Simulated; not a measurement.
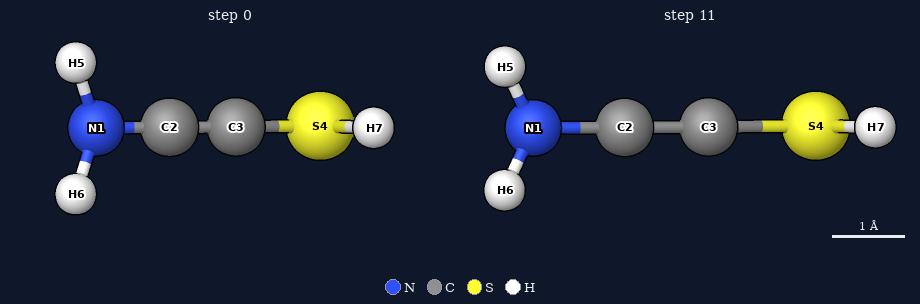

The structure of C$_{2}$H$_{3}$NS before (left) and after (right) a relaxation, at one scale.

A ball-and-stick model, seen at a tilt.



All numbers below come from RKS PBE-D4/def2-SVP. (force threshold 0.03 eV/Å; at most 250 steps)

What changed between the two?

Over 11 geometry steps the energy falls by 11.833 eV. Largest force component: 26 eV/Å at the start, 0.022 eV/Å at the end. The atom that moves furthest after the best rigid fit is H7 (0.62 Å). Largest moves by element: H 0.62 Å, S 0.50 Å, N 0.34 Å, C 0.18 Å. Some distances before and after: C2–S4 2.343 → 2.910 Å, C3–S4 1.372 → 1.681 Å, N1–C2 1.076 → 1.335 Å, C2–C3 0.983 → 1.237 Å. Bond angles that change, for instance: H5–N1–H6 124.5° → 114.5°, C3–S4–H7 90.6° → 99.9°, C2–N1–H5 112.2° → 119.0°.

Cost: the run behind this (7 atoms in its input) took 12 s of wall time on 2 threads of Arm Neoverse V2. The host was shared with other jobs. The program was a development build.
